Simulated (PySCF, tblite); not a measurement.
# C7H8NP: geometry, infrared bands and NMR shifts

Wanted: the infrared bands and NMR shifts of C7H8NP (`C=Cc1ncc(C)cp1`), by calculation.

Programs: tblite 0.8.0 and PySCF 2.14.0, with density-fitted response routines of our own. Each step states its level of theory. These are calculated values for one molecule in the gas phase, unless marked as measured. Atoms count from 0, in the outputs and in this text.

**1. The molecule as given**

17 atoms, charge 0, multiplicity 1; geometry from: force field or distance geometry start.

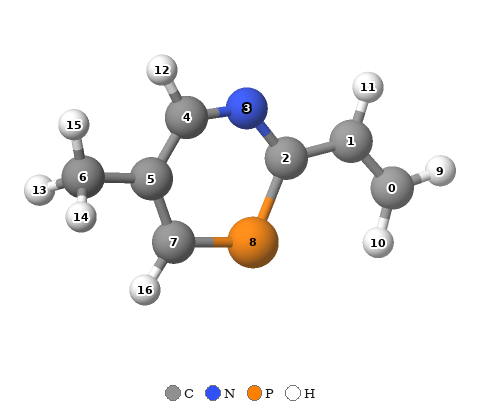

The starting geometry (carbon grey, nitrogen blue, phosphorus orange, hydrogen white), atoms numbered.

**2. Relaxing the molecule with GFN2-xTB**

The job: settings as JSON, then the geometry in Å.

```
{"job": {"kind": "relax", "xc": "GFN2-xTB", "basis": "xTB"}, "charge": 0, "multiplicity": 1}
C      3.654300    -0.628100    -0.471700
C      2.792400     0.229200     0.061700
C      1.360600     0.099200    -0.050500
N      0.537200     1.006400     0.511800
C     -0.794100     0.992500     0.484300
C     -1.594000     0.082200    -0.159100
C     -3.078300     0.269200    -0.083000
C     -1.147700    -1.000900    -0.866400
P      0.579100    -1.191000    -0.938900
H      4.713600    -0.461900    -0.324000
H      3.315300    -1.482300    -1.054100
H      3.187700     1.061500     0.646600
H     -1.300600     1.818500     1.021600
H     -3.507500     0.515700    -1.080100
H     -3.586700    -0.672300     0.223100
H     -3.334400     1.083800     0.637100
H     -1.803900    -1.709600    -1.359900
```

Command:

```
$ OMP_NUM_THREADS=1 python probes_run.py task.json out
```

One launch serves the whole session: the jobs run in the order shown.

**Question.** This job is followed by: GFN2-xTB harmonic vibrations, gas phase; GIAO PBE0/pcSseg-1 NMR shielding, non-relativistic, gas phase. What will the session give for the following? strongest single infrared mode (GFN2-xTB); zero-point energy (GFN2-xTB); ¹³C shifts against TMS (PBE0/pcSseg-1); ¹H shifts against TMS (PBE0/pcSseg-1, means over atoms taken as alike); ¹⁵N shifts against NH3 (PBE0/pcSseg-1); ³¹P shifts against H3PO4 (PBE0/pcSseg-1).

**Answer**, as computed:

| quantity | value |
| --- | --- |
| strongest single infrared mode (GFN2-xTB) | 3126 cm⁻¹, 41 km/mol |
| zero-point energy (GFN2-xTB) | 80.7 kcal/mol |
| ¹³C shifts against TMS (PBE0/pcSseg-1) | 197.0, 175.1, 153.3, 152.8, 135.1, 124.9, 23.4 ppm |
| ¹H shifts against TMS (PBE0/pcSseg-1, means over atoms taken as alike) | 9.47, 8.82, 7.45, 7.25, 5.96, 2.43 ppm |
| ¹⁵N shifts against NH3 (PBE0/pcSseg-1) | 375.4 ppm |
| ³¹P shifts against H3PO4 (PBE0/pcSseg-1) | 206.5 ppm |

**Reading.** The optimisation took 29 steps and gained 0.521 eV; among the close pairs (by a distance rule), C6–H15 changed most, from 1.117 to 1.087 Å. The lowest mode is imaginary (32i cm⁻¹), so the xTB geometry is not a minimum. The strongest single mode, at 3126 cm⁻¹, moves mainly H9. Unscaled tight-binding wavenumbers are off by several per cent, some by more. Its intensities can rank the bands wrongly. NICS(1)zz of -22 ppm above the planar ring from C2 marks a diatropic (aromatic) ring current.

Wall times with 17 atoms in the input: PBE0/pcSseg-1 NMR shielding in PySCF, 39 s, on one thread of Arm Neoverse V1. The hosts were shared with other jobs, which can slow a run.
